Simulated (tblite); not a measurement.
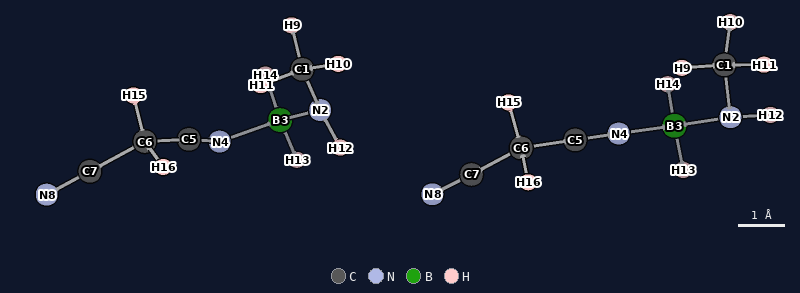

Two geometries of C4H8BN3, drawn at one scale. One is the start of a relaxation, the other its converged end. A ball-and-stick model, seen from a free direction.

Method: tblite, GFN2-xTB geometry optimisation, gas phase. 

Question: Which one is relaxed?

Answer: The left one is the relaxed one. After 179 geometry steps the energy has fallen by 56.5 kJ/mol. The atom that moves furthest after the best rigid fit is H11 (2.32 Å). Largest moves by element: H 2.32 Å, N 0.68 Å, C 0.54 Å, B 0.44 Å. Some distances before and after: B3–N4 1.491 → 1.561 Å, N2–B3 1.543 → 1.486 Å, N2–H12 1.061 → 1.010 Å, C6–C7 1.485 → 1.452 Å. Among the angles between lasting bonds that change: B3–N4–C5 179.2° → 145.9°, H13–B3–H14 107.2° → 116.0°, C1–N2–B3 111.7° → 120.4°.

Timing: the GFN2-xTB geometry optimisation behind this (16 atoms in its input) took 0.89 s of wall time on one thread of Arm Neoverse V2, with a peak memory of 0.18 GiB. The host was shared with other jobs, which can slow a run.
